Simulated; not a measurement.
# C2H6FNSi: molecular dynamics

Purpose: to follow the molecule's vibrations and see whether its bonds hold. The start is relaxed first. Runs: 383 steps of 0.5 fs at constant energy, with velocities drawn for 1000 K; 400 steps of 0.5 fs at constant energy, with velocities drawn for 500 K. SMILES of the start: N=C([SiH3])CF.

Method: RKS PBE-D4/STO-3G.

**1. The starting structure**

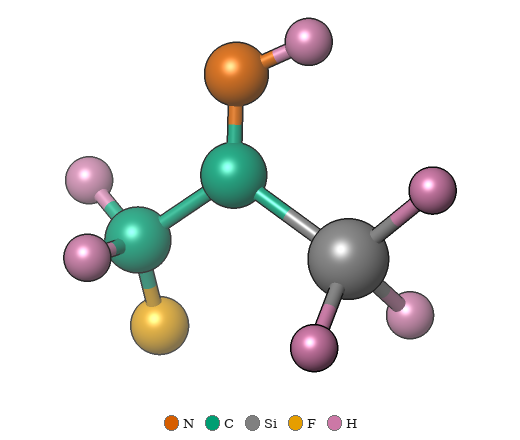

The starting structure, seen from a chosen angle (nitrogen orange, carbon teal, silicon grey, fluorine amber, hydrogen pink).

Coordinates:

```xyz
11

N    -1.7169    0.0246    0.5283
C    -0.5811   -0.0021   -0.0068
Si    0.9586    0.1680    1.0136
C    -0.3211   -0.2592   -1.4791
F     0.6582    0.4073   -2.0231
H    -1.7325    0.2608    1.5282
H     1.7181    1.4569    0.7862
H     1.9654   -0.9444    0.7665
H     0.6384    0.1479    2.5153
H    -0.2157   -1.3374   -1.6051
H    -1.3060    0.0206   -2.0032
```

**2. Relaxing the start**

input.yaml

```yaml
crystal:
  periodic: [false, false, false]
  atoms:
    - { symbol: "N", position_ang: [-1.7169, 0.0246, 0.5283] }
    - { symbol: C, position_ang: [-0.5811, -0.0021, -0.0068] }
    - { symbol: Si, position_ang: [0.9586, 0.168, 1.0136] }
    - { symbol: C, position_ang: [-0.3211, -0.2592, -1.4791] }
    - { symbol: F, position_ang: [0.6582, 0.4073, -2.0231] }
    - { symbol: H, position_ang: [-1.7325, 0.2608, 1.5282] }
    - { symbol: H, position_ang: [1.7181, 1.4569, 0.7862] }
    - { symbol: H, position_ang: [1.9654, -0.9444, 0.7665] }
    - { symbol: H, position_ang: [0.6384, 0.1479, 2.5153] }
    - { symbol: H, position_ang: [-0.2157, -1.3374, -1.6051] }
    - { symbol: H, position_ang: [-1.306, 0.0206, -2.0032] }
basis:
  gaussian: { orbitals: STO-3G }
hamiltonian:
  xc: pbe
  dispersion: d4
relax:
  f_tol: 0.02
  max_steps: 40
scf:
  lower_state_search: "off"
output:
  orbitals: {}
```

Started as:

```
dft run input.yaml --threads 1 --pin off --max-ram 2048MiB --backend cpu --events-out ev --progress --plain --runs-dir out
```

Standard output, shortened:

```text
Warning: RAYON_NUM_THREADS=1 ignored (pool sized by the plan → 1); use --threads N
[...]
Functional definition: PBE
[...]
507 factors; integrals over basis functions are off by at most 1.5e-5 eV
[...]
mean field -14066.05350943 eV, -516.9179321580 hartree, gradient 7.3e-6 eV, S^2 0.000000; 0 other end points of the search recorded, 0 dependent functions left out
[...]
reference -14066.05353100 eV, -516.9179329506 hartree; 24, 24 occupied and 11, 11 virtual orbitals, 507 factors
relax step   1: F+E_penalty+E_count = -14066.27225492 eV  Δ(F+E_penalty+E_count) = +0.000e0 eV  max|allowed force component| = 5.987e0 eV/Å  Δτ_max = 0.0000 Å  (14 SCF iters, accepted)
[...]
relax step  13: F+E_penalty+E_count = -14067.34443902 eV  Δ(F+E_penalty+E_count) = +1.134e-2 eV  max|allowed force component| = 6.636e-1 eV/Å  Δτ_max = 0.1998 Å  (24 SCF iters, rejected (line search))
[...]
relax step  14: F+E_penalty+E_count = -14067.35653058 eV  Δ(F+E_penalty+E_count) = -7.508e-4 eV  max|allowed force component| = 4.888e-2 eV/Å  Δτ_max = 0.0483 Å  (19 SCF iters, accepted)
[...]
relax step  15: F+E_penalty+E_count = -14067.35706364 eV  Δ(F+E_penalty+E_count) = -5.331e-4 eV  max|allowed force component| = 1.615e-1 eV/Å  Δτ_max = 0.0978 Å  (19 SCF iters, accepted)
[...]
508 factors; integrals over basis functions are off by at most 1.9e-5 eV
mean field -14067.13462845 eV, -516.9576625494 hartree, gradient 1.7e-6 eV, S^2 0.000000; 0 other end points of the search recorded, 0 dependent functions left out
```

**3. The output, continued: start relaxed**

Output, continued:

```text
the calculation of the forces begins
reference -14067.13464991 eV, -516.9576633377 hartree; 24, 24 occupied and 11, 11 virtual orbitals, 508 factors
relax step  16: F+E_penalty+E_count = -14067.35153518 eV  Δ(F+E_penalty+E_count) = +5.528e-3 eV  max|allowed force component| = 2.231e-1 eV/Å  Δτ_max = 0.0681 Å  (19 SCF iters, rejected (line search))
these checks for a lower state are left out or cut short: stability, starts, cluster_reference, orbital_swaps, neighbouring_geometries, increment
508 factors; integrals over basis functions are off by at most 1.9e-5 eV
mean field evaluation 128: about -14067.1422 eV, gradient 1.3e-4 eV
mean field -14067.14215868 eV, -516.9579392802 hartree, gradient 1.7e-6 eV, S^2 0.000000; 0 other end points of the search recorded, 0 dependent functions left out
the calculation of the forces begins
reference -14067.14218007 eV, -516.9579400662 hartree; 24, 24 occupied and 11, 11 virtual orbitals, 508 factors
relax step  17: F+E_penalty+E_count = -14067.35888787 eV  Δ(F+E_penalty+E_count) = -1.824e-3 eV  max|allowed force component| = 7.572e-2 eV/Å  Δτ_max = 0.0341 Å  (19 SCF iters, accepted)
these checks for a lower state are left out or cut short: stability, starts, cluster_reference, orbital_swaps, neighbouring_geometries, increment
508 factors; integrals over basis functions are off by at most 1.9e-5 eV
mean field -14067.14273800 eV, -516.9579605697 hartree, gradient 3.6e-6 eV, S^2 0.000000; 0 other end points of the search recorded, 0 dependent functions left out
the calculation of the forces begins
reference -14067.14275957 eV, -516.9579613624 hartree; 24, 24 occupied and 11, 11 virtual orbitals, 508 factors
relax step  18: F+E_penalty+E_count = -14067.35923935 eV  Δ(F+E_penalty+E_count) = -3.515e-4 eV  max|allowed force component| = 1.171e-1 eV/Å  Δτ_max = 0.0575 Å  (18 SCF iters, accepted)
these checks for a lower state are left out or cut short: stability, starts, cluster_reference, orbital_swaps, neighbouring_geometries, increment
508 factors; integrals over basis functions are off by at most 1.9e-5 eV
mean field -14067.14394862 eV, -516.9580050591 hartree, gradient 1.7e-6 eV, S^2 0.000000; 0 other end points of the search recorded, 0 dependent functions left out
the calculation of the forces begins
reference -14067.14397029 eV, -516.9580058554 hartree; 24, 24 occupied and 11, 11 virtual orbitals, 508 factors
relax step  19: F+E_penalty+E_count = -14067.36062245 eV  Δ(F+E_penalty+E_count) = -1.383e-3 eV  max|allowed force component| = 4.505e-2 eV/Å  Δτ_max = 0.0334 Å  (19 SCF iters, accepted)
these checks for a lower state are left out or cut short: stability, starts, cluster_reference, orbital_swaps, neighbouring_geometries, increment
508 factors; integrals over basis functions are off by at most 1.9e-5 eV
mean field -14067.14444095 eV, -516.9580231520 hartree, gradient 1.7e-6 eV, S^2 0.000000; 0 other end points of the search recorded, 0 dependent functions left out
the calculation of the forces begins
reference -14067.14446275 eV, -516.9580239531 hartree; 24, 24 occupied and 11, 11 virtual orbitals, 508 factors
relax step  20: F+E_penalty+E_count = -14067.36121712 eV  Δ(F+E_penalty+E_count) = -5.947e-4 eV  max|allowed force component| = 9.930e-2 eV/Å  Δτ_max = 0.0481 Å  (19 SCF iters, accepted)
these checks for a lower state are left out or cut short: stability, starts, cluster_reference, orbital_swaps, neighbouring_geometries, increment
508 factors; integrals over basis functions are off by at most 1.8e-5 eV
mean field -14067.14488157 eV, -516.9580393446 hartree, gradient 3.6e-6 eV, S^2 0.000000; 0 other end points of the search recorded, 0 dependent functions left out
the calculation of the forces begins
reference -14067.14490338 eV, -516.9580401461 hartree; 24, 24 occupied and 11, 11 virtual orbitals, 508 factors
relax step  21: F+E_penalty+E_count = -14067.36172542 eV  Δ(F+E_penalty+E_count) = -5.083e-4 eV  max|allowed force component| = 7.053e-2 eV/Å  Δτ_max = 0.0188 Å  (19 SCF iters, accepted)
these checks for a lower state are left out or cut short: stability, starts, cluster_reference, orbital_swaps, neighbouring_geometries, increment
508 factors; integrals over basis functions are off by at most 1.7e-5 eV
mean field evaluation 160: about -14067.2180 eV, gradient 2.6e0 eV
mean field -14067.14541797 eV, -516.9580590568 hartree, gradient 1.8e-6 eV, S^2 0.000000; 0 other end points of the search recorded, 0 dependent functions left out
the calculation of the forces begins
reference -14067.14543970 eV, -516.9580598553 hartree; 24, 24 occupied and 11, 11 virtual orbitals, 508 factors
relax step  22: F+E_penalty+E_count = -14067.36239212 eV  Δ(F+E_penalty+E_count) = -6.667e-4 eV  max|allowed force component| = 5.879e-2 eV/Å  Δτ_max = 0.0617 Å  (19 SCF iters, accepted)
these checks for a lower state are left out or cut short: stability, starts, cluster_reference, orbital_swaps, neighbouring_geometries, increment
508 factors; integrals over basis functions are off by at most 1.7e-5 eV
mean field -14067.13771149 eV, -516.9577758487 hartree, gradient 2.5e-6 eV, S^2 0.000000; 0 other end points of the search recorded, 0 dependent functions left out
the calculation of the forces begins
reference -14067.13773305 eV, -516.9577766413 hartree; 24, 24 occupied and 11, 11 virtual orbitals, 508 factors
relax step  23: F+E_penalty+E_count = -14067.35488388 eV  Δ(F+E_penalty+E_count) = +7.508e-3 eV  max|allowed force component| = 3.048e-1 eV/Å  Δτ_max = 0.1410 Å  (18 SCF iters, rejected (line search))
these checks for a lower state are left out or cut short: stability, starts, cluster_reference, orbital_swaps, neighbouring_geometries, increment
508 factors; integrals over basis functions are off by at most 1.5e-5 eV
mean field -14067.13256571 eV, -516.9575867451 hartree, gradient 3.5e-6 eV, S^2 0.000000; 0 other end points of the search recorded, 0 dependent functions left out
the calculation of the forces begins
reference -14067.13258741 eV, -516.9575875426 hartree; 24, 24 occupied and 11, 11 virtual orbitals, 508 factors
relax step  24: F+E_penalty+E_count = -14067.34971153 eV  Δ(F+E_penalty+E_count) = +1.268e-2 eV  max|allowed force component| = 3.987e-1 eV/Å  Δτ_max = 0.0399 Å  (18 SCF iters, rejected (line search))
these checks for a lower state are left out or cut short: stability, starts, cluster_reference, orbital_swaps, neighbouring_geometries, increment
508 factors; integrals over basis functions are off by at most 1.7e-5 eV
mean field -14067.14596822 eV, -516.9580792780 hartree, gradient 3.5e-6 eV, S^2 0.000000; 0 other end points of the search recorded, 0 dependent functions left out
the calculation of the forces begins
reference -14067.14598990 eV, -516.9580800749 hartree; 24, 24 occupied and 11, 11 virtual orbitals, 508 factors
relax step  25: F+E_penalty+E_count = -14067.36299994 eV  Δ(F+E_penalty+E_count) = -6.078e-4 eV  max|allowed force component| = 3.209e-2 eV/Å  Δτ_max = 0.0200 Å  (19 SCF iters, accepted)
these checks for a lower state are left out or cut short: stability, starts, cluster_reference, orbital_swaps, neighbouring_geometries, increment
508 factors; integrals over basis functions are off by at most 1.7e-5 eV
mean field evaluation 192: about -14067.1458 eV, gradient 5.1e-4 eV
mean field -14067.14577984 eV, -516.9580723553 hartree, gradient 3.5e-6 eV, S^2 0.000000; 0 other end points of the search recorded, 0 dependent functions left out
the calculation of the forces begins
reference -14067.14580149 eV, -516.9580731507 hartree; 24, 24 occupied and 11, 11 virtual orbitals, 508 factors
relax step  26: F+E_penalty+E_count = -14067.36294976 eV  Δ(F+E_penalty+E_count) = +5.018e-5 eV  max|allowed force component| = 6.766e-2 eV/Å  Δτ_max = 0.0147 Å  (19 SCF iters, rejected (line search))
these checks for a lower state are left out or cut short: stability, starts, cluster_reference, orbital_swaps, neighbouring_geometries, increment
508 factors; integrals over basis functions are off by at most 1.7e-5 eV
mean field -14067.14600429 eV, -516.9580806035 hartree, gradient 4.4e-6 eV, S^2 0.000000; 0 other end points of the search recorded, 0 dependent functions left out
the calculation of the forces begins
reference -14067.14602595 eV, -516.9580813998 hartree; 24, 24 occupied and 11, 11 virtual orbitals, 508 factors
relax step  27: F+E_penalty+E_count = -14067.36307648 eV  Δ(F+E_penalty+E_count) = -7.654e-5 eV  max|allowed force component| = 5.434e-3 eV/Å  Δτ_max = 0.0072 Å  (13 SCF iters, accepted)
these checks for a lower state are left out or cut short: stability, starts, cluster_reference, orbital_swaps, neighbouring_geometries, increment
508 factors; integrals over basis functions are off by at most 1.7e-5 eV
mean field -14067.14605183 eV, -516.9580823505 hartree, gradient 3.6e-6 eV, S^2 0.000000; 0 other end points of the search recorded, 0 dependent functions left out
the calculation of the forces begins
reference -14067.14607343 eV, -516.9580831445 hartree; 24, 24 occupied and 11, 11 virtual orbitals, 508 factors
relax step  28: F+E_penalty+E_count = -14067.36318660 eV  Δ(F+E_penalty+E_count) = -1.101e-4 eV  max|allowed force component| = 1.887e-2 eV/Å  Δτ_max = 0.0265 Å  (19 SCF iters, accepted)
Total energy: -14067.36320821 eV, -516.9660627003 hartree
Atom 0 at    -1.845572    -0.204985     0.544394 Å, force     0.007403    -0.000338     0.000864 eV/Å
Atom 1 at    -0.604645    -0.085257     0.090409 Å, force    -0.018875     0.004094    -0.017953 eV/Å
Atom 2 at     1.034406     0.271344     0.989530 Å, force     0.006303     0.000677     0.009473 eV/Å
Atom 3 at    -0.373257    -0.248436    -1.457856 Å, force     0.009294    -0.000902    -0.002260 eV/Å
Atom 4 at     1.002490    -0.030863    -1.714789 Å, force    -0.014561    -0.003700    -0.001678 eV/Å
Atom 5 at    -1.781277    -0.058667     1.621741 Å, force     0.000263    -0.001258     0.002730 eV/Å
Atom 6 at     1.620069     1.527860     0.544394 Å, force    -0.000451    -0.000034    -0.000820 eV/Å
Atom 7 at     1.985362    -0.815259     0.803681 Å, force     0.002594    -0.000352     0.000594 eV/Å
Atom 8 at     0.725888     0.381348     2.408920 Å, force    -0.000774     0.000089    -0.000849 eV/Å
Atom 9 at    -0.685627    -1.280476    -1.785461 Å, force     0.001662     0.008847     0.001197 eV/Å
Atom 10 at    -1.012437     0.486391    -2.024162 Å, force     0.007141    -0.007124     0.008703 eV/Å
Dipole moment:     0.208573     0.039071     0.110561 e Å
Checks for a lower state left out: stability, starts, cluster_reference, orbital_swaps, neighbouring_geometries, increment
```

It took 50 s on 1 thread of Arm Neoverse V2, shared host; peak memory 0.13 GiB.

Relaxation path:

| step | energy from step 1 (eV) | largest force component (eV/Å) |
| --- | --- | --- |
| 1 | 0.0000 | 5.9865 |
| 2 | -0.9241 | 1.7522 |
| 3x | -0.9051 | 1.9112 |
| 4 | -1.0400 | 0.6421 |
| 5 | -1.0663 | 0.6219 |
| 6 | -1.0711 | 0.2177 |
| 7 | -1.0788 | 0.2767 |
| 8 | -1.0804 | 0.1287 |
| 9 | -1.0810 | 0.0277 |
| 10 | -1.0814 | 0.0145 |
| 11 | -1.0821 | 0.0628 |
| 12 | -1.0835 | 0.0329 |
| 13x | -1.0722 | 0.6636 |
| 14 | -1.0843 | 0.0489 |
| 15 | -1.0848 | 0.1615 |
| 16x | -1.0793 | 0.2231 |
| 17 | -1.0866 | 0.0757 |
| 18 | -1.0870 | 0.1171 |
| 19 | -1.0884 | 0.0451 |
| 20 | -1.0890 | 0.0993 |
| 21 | -1.0895 | 0.0705 |
| 22 | -1.0901 | 0.0588 |
| 23x | -1.0826 | 0.3048 |
| 24x | -1.0775 | 0.3987 |
| 25 | -1.0907 | 0.0321 |
| 26x | -1.0907 | 0.0677 |
| 27 | -1.0908 | 0.0054 |
| 28 | -1.0909 | 0.0189 |

Step 1 is the start. 6 steps were tried and not accepted (marked x).

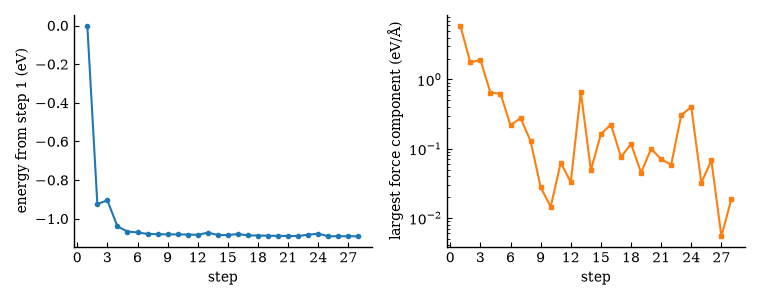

Energy and largest force along the relaxation.

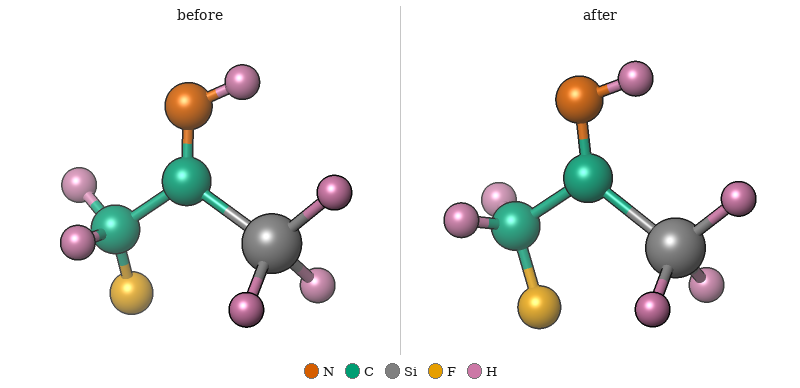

The structure before (left) and after (right), drawn at the same scale.

After: Bond lengths: N1–C2 1.327 Å, C2–Si3 1.903 Å, C2–C4 1.574 Å, C4–F5 1.416 Å, N1–H6 1.089 Å, Si3–H7 1.456 Å, Si3–H8 1.456 Å, Si3–H9 1.457 Å, C4–H10 1.127 Å, C4–H11 1.127 Å. Angles (14 of 16 angles, heavy atoms first): N1–C2–Si3 131.4°, N1–C2–C4 117.7°, Si3–C2–C4 110.9°, C2–C4–F5 107.8°, C2–N1–H6 105.7°, C2–Si3–H7 111.3°, C2–Si3–H8 111.2°, C2–Si3–H9 107.0°, C2–C4–H10 109.9°, C2–C4–H11 110.1°, F5–C4–H10 110.9°, F5–C4–H11 111.1°, H7–Si3–H8 110.0°, H7–Si3–H9 108.5°.

**4. Run 1**

383 steps of 0.5 fs at constant energy, with velocities drawn for 1000 K, from the relaxed start.

input.yaml

```yaml
crystal:
  periodic: [false, false, false]
  atoms:
    - { symbol: "N", position_ang: [-1.845572, -0.204985, 0.544394] }
    - { symbol: C, position_ang: [-0.604645, -0.085257, 0.090409] }
    - { symbol: Si, position_ang: [1.034406, 0.271344, 0.98953] }
    - { symbol: C, position_ang: [-0.373257, -0.248436, -1.457856] }
    - { symbol: F, position_ang: [1.00249, -0.030863, -1.714789] }
    - { symbol: H, position_ang: [-1.781277, -0.058667, 1.621741] }
    - { symbol: H, position_ang: [1.620069, 1.52786, 0.544394] }
    - { symbol: H, position_ang: [1.985362, -0.815259, 0.803681] }
    - { symbol: H, position_ang: [0.725888, 0.381348, 2.40892] }
    - { symbol: H, position_ang: [-0.685627, -1.280476, -1.785461] }
    - { symbol: H, position_ang: [-1.012437, 0.486391, -2.024162] }
basis:
  gaussian: { orbitals: STO-3G }
hamiltonian:
  xc: pbe
  dispersion: d4
md:
  timestep: 0.5
  n_steps: 383
  ensemble: nve
  temperature: 1000.0
  initial_velocities: maxwell_boltzmann
  seed: 937756
scf:
  lower_state_search: "off"
```

Started as:

```
dft run input.yaml --threads 1 --pin off --max-ram 2048MiB --backend cpu --events-out ev --progress --plain --runs-dir out
```

Standard output, shortened:

```text
Warning: RAYON_NUM_THREADS=1 ignored (pool sized by the plan → 1); use --threads N
[...]
[... 1 set-up line as earlier in the session ...]
[...]
511 factors; integrals over basis functions are off by at most 9.2e-6 eV
[...]
mean field -14067.14604259 eV, -516.9580820113 hartree, gradient 3.7e-6 eV, S^2 0.000000; 0 other end points of the search recorded, 0 dependent functions left out
[...]
reference -14067.14606433 eV, -516.9580828102 hartree; 24, 24 occupied and 11, 11 virtual orbitals, 511 factors
[...]
md step    51: t =    25.50 fs  T =   580.5 K  F+E_penalty+E_count = -14066.87415744 eV  E_kin = 0.675352 eV  conserved = -14066.19880501 eV  (19 SCF iters, 3 dispersion substeps)
[...]
md step    68: t =    34.00 fs  T =   609.9 K  F+E_penalty+E_count = -14066.90690917 eV  E_kin = 0.709573 eV  conserved = -14066.19733592 eV  (20 SCF iters, 3 dispersion substeps)
md step    69: t =    34.50 fs  T =   602.3 K  F+E_penalty+E_count = -14066.89817431 eV  E_kin = 0.700636 eV  conserved = -14066.19753816 eV  (20 SCF iters, 3 dispersion substeps)
```

**5. More of the same log: dynamics from the start**

The log, continued, shortened:

```text
md step    70: t =    35.00 fs  T =   592.5 K  F+E_penalty+E_count = -14066.88694832 eV  E_kin = 0.689237 eV  conserved = -14066.19771090 eV  (20 SCF iters, 3 dispersion substeps)
[...]
md step    93: t =    46.50 fs  T =   627.2 K  F+E_penalty+E_count = -14066.92837049 eV  E_kin = 0.729662 eV  conserved = -14066.19870880 eV  (19 SCF iters, 3 dispersion substeps)
[...]
md step   139: t =    69.50 fs  T =   609.6 K  F+E_penalty+E_count = -14066.90586068 eV  E_kin = 0.709194 eV  conserved = -14066.19666666 eV  (21 SCF iters, 3 dispersion substeps)
[...]
md step   160: t =    80.00 fs  T =   440.3 K  F+E_penalty+E_count = -14066.70916224 eV  E_kin = 0.512183 eV  conserved = -14066.19697909 eV  (20 SCF iters, 3 dispersion substeps)
md step   161: t =    80.50 fs  T =   428.0 K  F+E_penalty+E_count = -14066.69499438 eV  E_kin = 0.497862 eV  conserved = -14066.19713249 eV  (21 SCF iters, 3 dispersion substeps)
```

**6. The log goes on: dynamics from the start**

The log, continued, shortened:

```text
md step   162: t =    81.00 fs  T =   418.9 K  F+E_penalty+E_count = -14066.68456999 eV  E_kin = 0.487336 eV  conserved = -14066.19723382 eV  (21 SCF iters, 3 dispersion substeps)
[...]
md step   181: t =    90.50 fs  T =   395.7 K  F+E_penalty+E_count = -14066.65765085 eV  E_kin = 0.460333 eV  conserved = -14066.19731795 eV  (20 SCF iters, 3 dispersion substeps)
[...]
Atom 8 at     0.769238     0.316364     2.507623 Å, force    -0.266549    -0.026751     0.726171 eV/Å
Atom 9 at    -1.024435    -0.685417    -1.879700 Å, force    -0.235056    -0.127489     0.011898 eV/Å
Atom 10 at    -0.534481     1.036030    -1.819016 Å, force    -0.056125    -0.200906     0.217585 eV/Å
Dipole moment:     0.159324     0.177056     0.167917 e Å
Checks for a lower state left out: stability, starts, cluster_reference, orbital_swaps, neighbouring_geometries, increment
```

Run time: 8.3 min. Hardware: 1 thread of Arm Neoverse V2, shared host; peak memory 0.2 GiB.

(Continued in part 2 of 2.)
